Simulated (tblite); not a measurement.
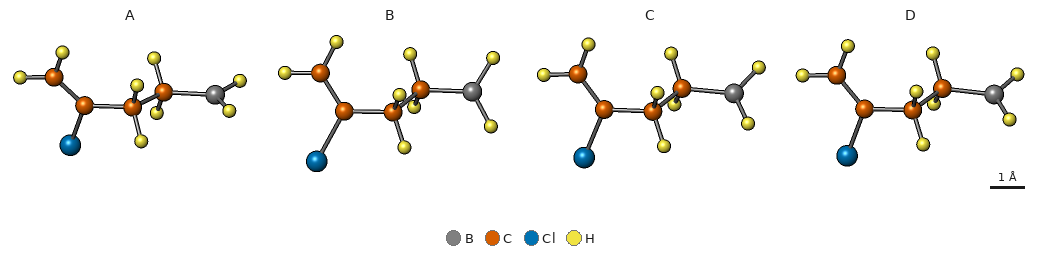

4 geometries from one relaxation of C4H8BCl, in shuffled order. Style: ball-and-stick. Shown face on.

Level of theory: GFN2-xTB geometry optimisation, gas phase (tblite 0.8.0). 

Order the frames from highest to lowest energy.

Answer. B, C, D, A. They are steps 0, 30, 44, 103, at +5.25 kcal/mol, +1.69 kcal/mol, +0.62 kcal/mol relative to the last. Over 103 geometry steps the energy falls by 5.25 kcal/mol. An H atom moves most after the best rigid fit: 1.19 Å. Largest moves by element: H 1.19 Å, Cl 1.08 Å, C 0.37 Å, B 0.13 Å. Among the contacts that change: C–C 1.347 → 1.321 Å, C–Cl 1.764 → 1.740 Å, C–H 1.119 → 1.096 Å, B–H 1.190 → 1.169 Å. Bond angles that change, for instance: C–C–Cl 119.4° → 113.9°, B–C–C 111.6° → 116.7°, C–C–C 121.8° → 126.4°. Among other motions, groups turn about B–C by about 55°, C–C by about 40°.

Cost: the GFN2-xTB geometry optimisation behind this (14 atoms in its input) took 2.7 s of wall time on one thread of Intel Xeon at 2.5 GHz, with a peak memory of 0.18 GiB. The host was shared with other jobs.
